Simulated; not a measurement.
# CHNS: geometry and frequencies at several levels

Aim: geometry and frequencies at several levels, for CHNS, with the cost of each level.

Program: an electronic-structure code. Level of theory: the levels named in each step. These are calculated values, not measurements.

## 1. Starting point

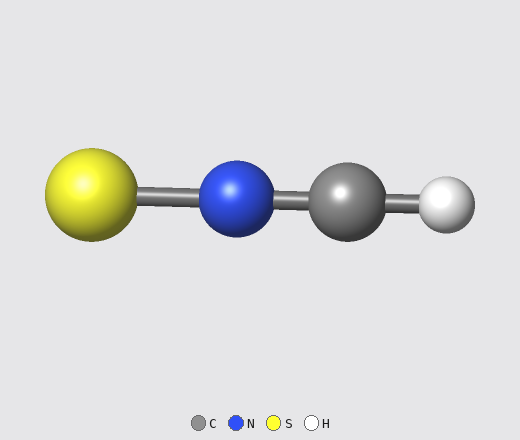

The starting structure, seen from a chosen angle (carbon grey, nitrogen blue, sulfur yellow, hydrogen white).

As a file:

```xyz
4

C     0.0000    0.0000   -0.7065
N     0.0000    0.0000    0.4628
S     0.0000    0.0000    1.9956
H     0.0000    0.0000   -1.7518
```

## 2. A rough first relaxation, PBE-D4/def2-SVP

input.yaml

```yaml
crystal:
  periodic: [false, false, false]
  atoms:
    - { symbol: C, position_ang: [0.0, 0.0, -0.70653] }
    - { symbol: "N", position_ang: [0.0, 0.0, 0.46276] }
    - { symbol: S, position_ang: [0.0, 0.0, 1.99557] }
    - { symbol: H, position_ang: [0.0, 0.0, -1.7518] }
basis:
  gaussian: { orbitals: def2-SVP }
hamiltonian:
  xc: pbe
  dispersion: d4
relax:
  f_tol: 0.03
  max_steps: 200
```

Launch:

```
dft run input.yaml --threads 2 --pin off --max-ram 5120MiB --backend cpu --events-out ev --progress --plain --runs-dir out
```

Output (excerpt; [...] marks lines left out):

```text
Warning: RAYON_NUM_THREADS=2 ignored (pool sized by the plan → 2); use --threads N
[...]
Functional definition: PBE
[...]
593 factors; their error is unknown
[...]
mean field -13363.77986708 eV, -491.1098518198 hartree, gradient 6.7e-5 eV, S^2 0.000000; 0 other end points of the search recorded, 0 dependent functions left out
[...]
reference -13363.77988579 eV, -491.1098525075 hartree; 15, 15 occupied and 36, 36 virtual orbitals, 593 factors
relax step   1: F+E_penalty+E_count = -13363.84435940 eV  Δ(F+E_penalty+E_count) = +0.000e0 eV  max|allowed force component| = 2.826e0 eV/Å  Δτ_max = 0.0000 Å  (25 SCF iters, accepted)
[...]
relax step   3: F+E_penalty+E_count = -13363.96722769 eV  Δ(F+E_penalty+E_count) = -2.438e-2 eV  max|allowed force component| = 3.886e-1 eV/Å  Δτ_max = 0.0224 Å  (27 SCF iters, accepted)
[...]
relax step   4: F+E_penalty+E_count = -13363.96823415 eV  Δ(F+E_penalty+E_count) = -1.006e-3 eV  max|allowed force component| = 2.391e-2 eV/Å  Δτ_max = 0.0043 Å  (29 SCF iters, accepted)
593 factors; their error is unknown
mean field -13363.90450339 eV, -491.1144321196 hartree, gradient 5.5e-6 eV, S^2 0.000000; 1 other end points of the search recorded, 0 dependent functions left out
[...]
reference -13363.90452217 eV, -491.1144328099 hartree; 15, 15 occupied and 36, 36 virtual orbitals, 593 factors
Total energy: -13363.96825293 eV, -491.1167748722 hartree
Atom 0 at    -0.000000    -0.000000    -0.720714 Å, force    -0.000000     0.000000     0.007233 eV/Å
Atom 1 at     0.000000     0.000000     0.464550 Å, force     0.000000    -0.000000    -0.023913 eV/Å
Atom 2 at    -0.000000    -0.000000     2.058166 Å, force     0.000000     0.000000     0.015411 eV/Å
Atom 3 at     0.000000     0.000000    -1.802003 Å, force    -0.000000     0.000000     0.001268 eV/Å
Dipole moment:     0.000000    -0.000000    -0.595524 e Å
```

Run time: 24 s. Hardware: 2 threads of Intel Xeon at 2.50GHz (Skylake/Cascade Lake), shared host; peak memory 0.13 GiB.

The steps of the relaxation:

```csv
step,energy from step 1 (eV),largest force component (eV/Å)
1,0.0000,2.8258
2,-0.0985,1.5257
3,-0.1229,0.3886
4,-0.1239,0.0239
```

Step 1 is the start.

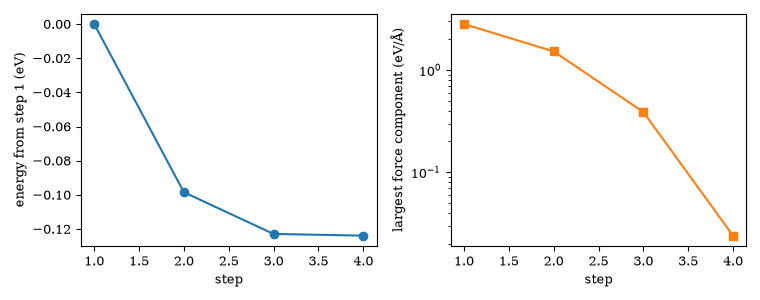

Energy and largest force along the relaxation.

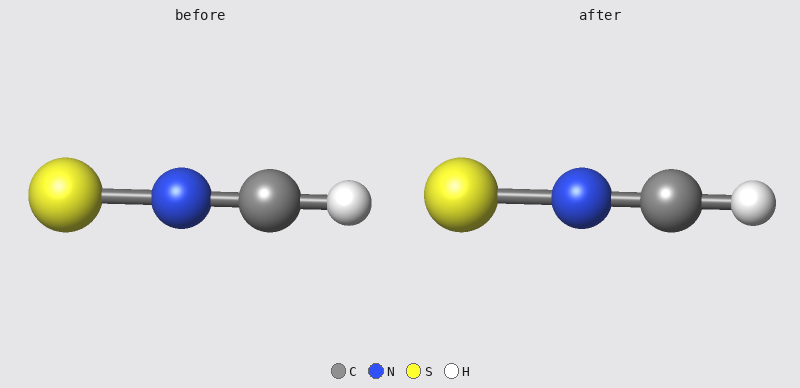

Before and after, at one scale.

Before: Bond lengths: C1–N2 1.169 Å, N2–S3 1.533 Å, C1–H4 1.045 Å. Angles: C1–N2–S3 180.0°, N2–C1–H4 180.0°.

After: Bond lengths: C1–N2 1.185 Å, N2–S3 1.594 Å, C1–H4 1.081 Å. Angles: C1–N2–S3 180.0°, N2–C1–H4 180.0°.

## 3. Relaxation, HF/STO-3G

input.yaml

```yaml
crystal:
  periodic: [false, false, false]
  atoms:
    - { symbol: C, position_ang: [0.0, 0.0, -0.72071363] }
    - { symbol: "N", position_ang: [0.0, 0.0, 0.46455043] }
    - { symbol: S, position_ang: [0.0, 0.0, 2.05816591] }
    - { symbol: H, position_ang: [0.0, 0.0, -1.8020027] }
basis:
  gaussian: { orbitals: STO-3G }
hamiltonian:
  xc: hf
relax:
  f_tol: 0.002
  max_steps: 150
```

Launch:

```
dft run input.yaml --threads 2 --pin off --max-ram 5120MiB --backend cpu --events-out ev --progress --plain --runs-dir out
```

Output (excerpt; [...] marks lines left out):

```text
Warning: RAYON_NUM_THREADS=2 ignored (pool sized by the plan → 2); use --threads N
[...]
Functional definition: HF
[...]
271 factors; integrals over basis functions are off by at most 6.7e-6 eV
[...]
mean field -13191.26412370 eV, -484.7700151861 hartree, gradient 3.5e-5 eV, S^2 0.000000; 0 other end points of the search recorded, 0 dependent functions left out
[...]
reference -13191.26412370 eV, -484.7700151861 hartree; 15, 15 occupied and 5, 5 virtual orbitals, 271 factors
relax step   1: F+E_penalty+E_count = -13191.26412370 eV  Δ(F+E_penalty+E_count) = +0.000e0 eV  max|allowed force component| = 5.340e0 eV/Å  Δτ_max = 0.0000 Å  (27 SCF iters, accepted)
[...]
relax step   4: F+E_penalty+E_count = -13191.35280955 eV  Δ(F+E_penalty+E_count) = -1.202e-3 eV  max|allowed force component| = 3.890e-2 eV/Å  Δτ_max = 0.0064 Å  (28 SCF iters, accepted)
[...]
relax step   5: F+E_penalty+E_count = -13191.35282197 eV  Δ(F+E_penalty+E_count) = -1.243e-5 eV  max|allowed force component| = 8.744e-4 eV/Å  Δτ_max = 0.0006 Å  (29 SCF iters, accepted)
271 factors; integrals over basis functions are off by at most 6.2e-6 eV
mean field -13191.35282197 eV, -484.7732747875 hartree, gradient 7.9e-6 eV, S^2 0.000000; 1 other end points of the search recorded, 0 dependent functions left out
[...]
reference -13191.35282197 eV, -484.7732747875 hartree; 15, 15 occupied and 5, 5 virtual orbitals, 271 factors
Total energy: -13191.35282197 eV, -484.7732747875 hartree
Atom 0 at     0.000000     0.000000    -0.721693 Å, force    -0.000000    -0.000000     0.000440 eV/Å
Atom 1 at     0.000000     0.000000     0.436535 Å, force    -0.000000     0.000000    -0.000874 eV/Å
Atom 2 at    -0.000000    -0.000000     2.074930 Å, force     0.000000     0.000000     0.000561 eV/Å
Atom 3 at    -0.000000    -0.000000    -1.789772 Å, force    -0.000000     0.000000    -0.000127 eV/Å
Dipole moment:     0.000000     0.000000    -0.799053 e Å
```

Wall time 14 s (2 threads of Intel Xeon at 2.50GHz (Skylake/Cascade Lake), shared host); peak memory 0.11 GiB.

The steps of the relaxation:

| step | E - E(step 1) (eV) | largest force component (eV/Å) |
| --- | --- | --- |
| 1 | 0.0000 | 5.3400 |
| 2 | -0.0686 | 1.6575 |
| 3 | -0.0875 | 0.2615 |
| 4 | -0.0887 | 0.0389 |
| 5 | -0.0887 | 0.0009 |

Step 1 is the start.

Before: Bond lengths: C1–N2 1.185 Å, N2–S3 1.594 Å, C1–H4 1.081 Å. Angles: C1–N2–S3 180.0°, N2–C1–H4 180.0°.

After: Bond lengths: C1–N2 1.158 Å, N2–S3 1.638 Å, C1–H4 1.068 Å. Angles: C1–N2–S3 180.0°, N2–C1–H4 180.0°.

## 4. Frequencies, HF/STO-3G

input.yaml

```yaml
crystal:
  periodic: [false, false, false]
  atoms:
    - { symbol: C, position_ang: [0.0, 0.0, -0.72169264] }
    - { symbol: "N", position_ang: [0.0, 0.0, 0.43653504] }
    - { symbol: S, position_ang: [0.0, 0.0, 2.07492961] }
    - { symbol: H, position_ang: [0.0, 0.0, -1.789772] }
basis:
  gaussian: { orbitals: STO-3G }
hamiltonian:
  xc: hf
phonons: {}
```

Launch:

```
dft run input.yaml --threads 2 --pin off --max-ram 5120MiB --backend cpu --events-out ev --progress --plain --runs-dir out
```

Output (excerpt; [...] marks lines left out):

```text
Warning: RAYON_NUM_THREADS=2 ignored (pool sized by the plan → 2); use --threads N
[...]
[... 1 set-up line as earlier in the session ...]
[...]
271 factors; integrals over basis functions are off by at most 6.2e-6 eV
[...]
mean field -13191.35282197 eV, -484.7732747875 hartree, gradient 5.6e-5 eV, S^2 0.000000; 0 other end points of the search recorded, 0 dependent functions left out
[...]
reference -13191.35282197 eV, -484.7732747875 hartree; 15, 15 occupied and 5, 5 virtual orbitals, 271 factors
[...]
271 factors; integrals over basis functions are off by at most 6.2e-6 eV
[...]
mean field -13191.35280556 eV, -484.7732741843 hartree, gradient 9.0e-7 eV, S^2 0.000000; 0 other end points of the search recorded, 0 dependent functions left out
[...]
reference -13191.35280556 eV, -484.7732741843 hartree; 15, 15 occupied and 5, 5 virtual orbitals, 271 factors
[...]
271 factors; integrals over basis functions are off by at most 6.2e-6 eV
[...]
reference -13191.35266341 eV, -484.7732689602 hartree; 15, 15 occupied and 5, 5 virtual orbitals, 271 factors
[...]
271 factors; integrals over basis functions are off by at most 6.2e-6 eV
mean field -13191.35266536 eV, -484.7732690321 hartree, gradient 8.9e-7 eV, S^2 0.000000; 0 other end points of the search recorded, 0 dependent functions left out
[...]
reference -13191.35266536 eV, -484.7732690321 hartree; 15, 15 occupied and 5, 5 virtual orbitals, 271 factors
Total energy: -13191.35282197 eV, -484.7732747875 hartree
Atom 0 at     0.000000     0.000000    -0.721693 Å, force     0.000000     0.000000     0.000433 eV/Å
Atom 1 at     0.000000     0.000000     0.436535 Å, force    -0.000000    -0.000000    -0.000850 eV/Å
Atom 2 at     0.000000     0.000000     2.074930 Å, force     0.000000     0.000000     0.000543 eV/Å
Atom 3 at     0.000000     0.000000    -1.789772 Å, force    -0.000000     0.000000    -0.000126 eV/Å
Dipole moment:    -0.000000    -0.000000    -0.799053 e Å
Vibrations: 412.26 412.26 678.64 678.64 708.98 2546.57 3914.26 cm⁻¹, zero-point energy 0.579726 eV
```

Run time: 31 s. Hardware: 2 threads of Intel Xeon at 2.50GHz (Skylake/Cascade Lake), shared host; peak memory 0.076 GiB.

Harmonic frequencies (cm⁻¹; negative: imaginary): 412, 412, 679, 679, 709, 2547, 3914.

## 5. Relaxation, HF/6-31G*

input.yaml

```yaml
crystal:
  periodic: [false, false, false]
  atoms:
    - { symbol: C, position_ang: [0.0, 0.0, -0.72071363] }
    - { symbol: "N", position_ang: [0.0, 0.0, 0.46455043] }
    - { symbol: S, position_ang: [0.0, 0.0, 2.05816591] }
    - { symbol: H, position_ang: [0.0, 0.0, -1.8020027] }
basis:
  gaussian: { orbitals: "6-31G*" }
hamiltonian:
  xc: hf
relax:
  f_tol: 0.002
  max_steps: 150
```

Launch:

```
dft run input.yaml --threads 2 --pin off --max-ram 5120MiB --backend cpu --events-out ev --progress --plain --runs-dir out
```

Output (excerpt; [...] marks lines left out):

```text
Warning: RAYON_NUM_THREADS=2 ignored (pool sized by the plan → 2); use --threads N
[...]
[... 1 set-up line as earlier in the session ...]
[...]
526 factors; integrals over basis functions are off by at most 3.7e-4 eV
[...]
mean field -13342.37075150 eV, -490.3230813341 hartree, gradient 2.0e-5 eV, S^2 0.000000; 0 other end points of the search recorded, 0 dependent functions left out
[...]
reference -13342.37075150 eV, -490.3230813341 hartree; 15, 15 occupied and 36, 36 virtual orbitals, 526 factors
relax step   1: F+E_penalty+E_count = -13342.37075150 eV  Δ(F+E_penalty+E_count) = +0.000e0 eV  max|allowed force component| = 8.310e0 eV/Å  Δτ_max = 0.0000 Å  (32 SCF iters, accepted)
[...]
relax step   5: F+E_penalty+E_count = -13342.63121081 eV  Δ(F+E_penalty+E_count) = -8.923e-5 eV  max|allowed force component| = 4.468e-3 eV/Å  Δτ_max = 0.0022 Å  (23 SCF iters, accepted)
[...]
relax step   6: F+E_penalty+E_count = -13342.63121100 eV  Δ(F+E_penalty+E_count) = -1.970e-7 eV  max|allowed force component| = 8.893e-5 eV/Å  Δτ_max = 0.0001 Å  (18 SCF iters, accepted)
526 factors; integrals over basis functions are off by at most 2.5e-4 eV
mean field -13342.63121100 eV, -490.3326530441 hartree, gradient 2.7e-5 eV, S^2 0.000000; 1 other end points of the search recorded, 0 dependent functions left out
[...]
reference -13342.63121100 eV, -490.3326530441 hartree; 15, 15 occupied and 36, 36 virtual orbitals, 526 factors
Total energy: -13342.63121100 eV, -490.3326530441 hartree
Atom 0 at     0.000000    -0.000000    -0.715073 Å, force    -0.000000    -0.000000     0.000051 eV/Å
Atom 1 at     0.000000     0.000000     0.414058 Å, force     0.000000     0.000000    -0.000089 eV/Å
Atom 2 at    -0.000000    -0.000000     2.074792 Å, force    -0.000000    -0.000000     0.000017 eV/Å
Atom 3 at    -0.000000     0.000000    -1.773777 Å, force    -0.000000     0.000000     0.000021 eV/Å
Dipole moment:     0.000000    -0.000000    -1.188209 e Å
```

It took 28 s on 2 threads of Intel Xeon at 2.50GHz (Skylake/Cascade Lake), shared host; peak memory 0.12 GiB.

The steps of the relaxation:

```csv
step,energy from step 1 (eV),largest force component (eV/Å)
1,0.0000,8.3099
2,-0.2238,1.5726
3,-0.2548,0.5157
4,-0.2604,0.0588
5,-0.2605,0.0045
6,-0.2605,0.0001
```

Step 1 is the start.

Before: Bond lengths: C1–N2 1.185 Å, N2–S3 1.594 Å, C1–H4 1.081 Å. Angles: C1–N2–S3 180.0°, N2–C1–H4 180.0°.

After: Bond lengths: C1–N2 1.129 Å, N2–S3 1.661 Å, C1–H4 1.059 Å. Angles: C1–N2–S3 180.0°, N2–C1–H4 180.0°.

## 6. Frequencies, HF/6-31G*

input.yaml

```yaml
crystal:
  periodic: [false, false, false]
  atoms:
    - { symbol: C, position_ang: [0.0, 0.0, -0.71507342] }
    - { symbol: "N", position_ang: [0.0, 0.0, 0.4140579] }
    - { symbol: S, position_ang: [0.0, 0.0, 2.07479236] }
    - { symbol: H, position_ang: [0.0, 0.0, -1.77377683] }
basis:
  gaussian: { orbitals: "6-31G*" }
hamiltonian:
  xc: hf
phonons: {}
```

Launch:

```
dft run input.yaml --threads 2 --pin off --max-ram 5120MiB --backend cpu --events-out ev --progress --plain --runs-dir out
```

Output (excerpt; [...] marks lines left out):

```text
Warning: RAYON_NUM_THREADS=2 ignored (pool sized by the plan → 2); use --threads N
[...]
[... 1 set-up line as earlier in the session ...]
[...]
526 factors; integrals over basis functions are off by at most 2.5e-4 eV
[...]
mean field -13342.63121114 eV, -490.3326530491 hartree, gradient 1.7e-5 eV, S^2 0.000000; 0 other end points of the search recorded, 0 dependent functions left out
[...]
reference -13342.63121114 eV, -490.3326530491 hartree; 15, 15 occupied and 36, 36 virtual orbitals, 526 factors
[...]
526 factors; integrals over basis functions are off by at most 2.5e-4 eV
[...]
mean field -13342.63118860 eV, -490.3326522208 hartree, gradient 1.1e-6 eV, S^2 0.000000; 0 other end points of the search recorded, 0 dependent functions left out
[...]
reference -13342.63118860 eV, -490.3326522208 hartree; 15, 15 occupied and 36, 36 virtual orbitals, 526 factors
[...]
526 factors; integrals over basis functions are off by at most 2.5e-4 eV
[...]
reference -13342.63107193 eV, -490.3326479333 hartree; 15, 15 occupied and 36, 36 virtual orbitals, 526 factors
[...]
526 factors; integrals over basis functions are off by at most 2.5e-4 eV
mean field -13342.63107312 eV, -490.3326479768 hartree, gradient 2.4e-6 eV, S^2 0.000000; 0 other end points of the search recorded, 0 dependent functions left out
[...]
reference -13342.63107312 eV, -490.3326479768 hartree; 15, 15 occupied and 36, 36 virtual orbitals, 526 factors
Total energy: -13342.63121114 eV, -490.3326530491 hartree
Atom 0 at     0.000000     0.000000    -0.715073 Å, force    -0.000000     0.000000     0.000048 eV/Å
Atom 1 at     0.000000     0.000000     0.414058 Å, force    -0.000000    -0.000000    -0.000086 eV/Å
Atom 2 at     0.000000     0.000000     2.074792 Å, force    -0.000000     0.000000     0.000018 eV/Å
Atom 3 at     0.000000     0.000000    -1.773777 Å, force     0.000000     0.000000     0.000020 eV/Å
Dipole moment:    -0.000000    -0.000000    -1.188209 e Å
Vibrations: 422.46 422.46 625.79 767.35 767.35 2437.08 3676.78 cm⁻¹, zero-point energy 0.565323 eV
```

Run time: 59 s. Hardware: 2 threads of Intel Xeon at 2.50GHz (Skylake/Cascade Lake), shared host; peak memory 0.094 GiB.

Harmonic frequencies (cm⁻¹; negative: imaginary): 422, 422, 626, 767, 767, 2437, 3677.

## 7. Relaxation, LDA/def2-SVP

input.yaml

```yaml
crystal:
  periodic: [false, false, false]
  atoms:
    - { symbol: C, position_ang: [0.0, 0.0, -0.72071363] }
    - { symbol: "N", position_ang: [0.0, 0.0, 0.46455043] }
    - { symbol: S, position_ang: [0.0, 0.0, 2.05816591] }
    - { symbol: H, position_ang: [0.0, 0.0, -1.8020027] }
basis:
  gaussian: { orbitals: def2-SVP }
hamiltonian:
  xc: lda
relax:
  f_tol: 0.002
  max_steps: 150
```

Launch:

```
dft run input.yaml --threads 2 --pin off --max-ram 5120MiB --backend cpu --events-out ev --progress --plain --runs-dir out
```

Output (excerpt; [...] marks lines left out):

```text
Warning: RAYON_NUM_THREADS=2 ignored (pool sized by the plan → 2); use --threads N
[...]
Functional definition: SPW92
[...]
593 factors; their error is unknown
[...]
mean field -13312.57181515 eV, -489.2279906215 hartree, gradient 8.3e-5 eV, S^2 0.000000; 0 other end points of the search recorded, 0 dependent functions left out
[...]
reference -13312.57183268 eV, -489.2279912657 hartree; 15, 15 occupied and 36, 36 virtual orbitals, 593 factors
relax step   1: F+E_penalty+E_count = -13312.57181515 eV  Δ(F+E_penalty+E_count) = +0.000e0 eV  max|allowed force component| = 6.914e-1 eV/Å  Δτ_max = 0.0000 Å  (25 SCF iters, accepted)
[...]
relax step   4: F+E_penalty+E_count = -13312.57920488 eV  Δ(F+E_penalty+E_count) = -1.428e-5 eV  max|allowed force component| = 2.272e-3 eV/Å  Δτ_max = 0.0003 Å  (19 SCF iters, accepted)
[...]
relax step   5: F+E_penalty+E_count = -13312.57920490 eV  Δ(F+E_penalty+E_count) = -1.812e-8 eV  max|allowed force component| = 1.128e-5 eV/Å  Δτ_max = 0.0000 Å  (18 SCF iters, accepted)
593 factors; their error is unknown
mean field -13312.57920490 eV, -489.2282621897 hartree, gradient 2.6e-6 eV, S^2 0.000000; 1 other end points of the search recorded, 0 dependent functions left out
[...]
reference -13312.57922239 eV, -489.2282628325 hartree; 15, 15 occupied and 36, 36 virtual orbitals, 593 factors
Total energy: -13312.57922239 eV, -489.2282628325 hartree
Atom 0 at    -0.000000    -0.000000    -0.713529 Å, force    -0.000000    -0.000000    -0.000009 eV/Å
Atom 1 at    -0.000000    -0.000000     0.467800 Å, force    -0.000000     0.000000     0.000000 eV/Å
Atom 2 at     0.000000     0.000000     2.044094 Å, force     0.000000    -0.000000    -0.000003 eV/Å
Atom 3 at     0.000000     0.000000    -1.798365 Å, force     0.000000    -0.000000     0.000011 eV/Å
Dipole moment:     0.000000    -0.000000    -0.567884 e Å
```

Wall time 16 s (2 threads of Intel Xeon at 2.50GHz (Skylake/Cascade Lake), shared host); peak memory 0.12 GiB.

Step by step:

```csv
step,energy from step 1 (eV),largest force component (eV/Å)
1,0.0000,0.6914
2,-0.0056,0.4160
3,-0.0074,0.0620
4,-0.0074,0.0023
5,-0.0074,0.0000
```

Step 1 is the start.

Before: Bond lengths: C1–N2 1.185 Å, N2–S3 1.594 Å, C1–H4 1.081 Å. Angles: C1–N2–S3 180.0°, N2–C1–H4 180.0°.

After: Bond lengths: C1–N2 1.181 Å, N2–S3 1.576 Å, C1–H4 1.085 Å. Angles: C1–N2–S3 180.0°, N2–C1–H4 180.0°.

## 8. Frequencies, LDA/def2-SVP

input.yaml

```yaml
crystal:
  periodic: [false, false, false]
  atoms:
    - { symbol: C, position_ang: [0.0, 0.0, -0.71352924] }
    - { symbol: "N", position_ang: [0.0, 0.0, 0.46780029] }
    - { symbol: S, position_ang: [0.0, 0.0, 2.04409352] }
    - { symbol: H, position_ang: [0.0, 0.0, -1.79836455] }
basis:
  gaussian: { orbitals: def2-SVP }
hamiltonian:
  xc: lda
phonons: {}
```

Launch:

```
dft run input.yaml --threads 2 --pin off --max-ram 5120MiB --backend cpu --events-out ev --progress --plain --runs-dir out
```

Output (excerpt; [...] marks lines left out):

```text
Warning: RAYON_NUM_THREADS=2 ignored (pool sized by the plan → 2); use --threads N
[...]
[... 1 set-up line as earlier in the session ...]
[...]
593 factors; their error is unknown
[...]
mean field -13312.57920490 eV, -489.2282621896 hartree, gradient 7.8e-5 eV, S^2 0.000000; 0 other end points of the search recorded, 0 dependent functions left out
[...]
reference -13312.57922239 eV, -489.2282628325 hartree; 15, 15 occupied and 36, 36 virtual orbitals, 593 factors
[...]
593 factors; their error is unknown
[...]
mean field -13312.57919887 eV, -489.2282619682 hartree, gradient 1.5e-6 eV, S^2 0.000000; 0 other end points of the search recorded, 0 dependent functions left out
[...]
reference -13312.57921636 eV, -489.2282626110 hartree; 15, 15 occupied and 36, 36 virtual orbitals, 593 factors
[...]
593 factors; their error is unknown
[...]
reference -13312.57910154 eV, -489.2282583912 hartree; 15, 15 occupied and 36, 36 virtual orbitals, 593 factors
[...]
593 factors; their error is unknown
[...]
mean field -13312.57908510 eV, -489.2282577874 hartree, gradient 1.5e-6 eV, S^2 0.000000; 0 other end points of the search recorded, 0 dependent functions left out
[...]
reference -13312.57910260 eV, -489.2282584302 hartree; 15, 15 occupied and 36, 36 virtual orbitals, 593 factors
Total energy: -13312.57922239 eV, -489.2282628325 hartree
Atom 0 at     0.000000     0.000000    -0.713529 Å, force    -0.000000    -0.000000    -0.000007 eV/Å
Atom 1 at     0.000000     0.000000     0.467800 Å, force    -0.000000     0.000000    -0.000001 eV/Å
Atom 2 at     0.000000     0.000000     2.044094 Å, force     0.000000    -0.000000    -0.000003 eV/Å
Atom 3 at     0.000000     0.000000    -1.798365 Å, force     0.000000    -0.000000     0.000010 eV/Å
Dipole moment:    -0.000000     0.000000    -0.567889 e Å
Vibrations: 220.54 220.54 452.87 452.87 845.40 2130.59 3409.06 cm⁻¹, zero-point energy 0.479314 eV
```

Run time: 45 s. Hardware: 2 threads of Intel Xeon at 2.50GHz (Skylake/Cascade Lake), shared host; peak memory 0.1 GiB.

Harmonic frequencies (cm⁻¹; negative: imaginary): 221, 221, 453, 453, 845, 2131, 3409.

(Continued in part 2 of 2.)
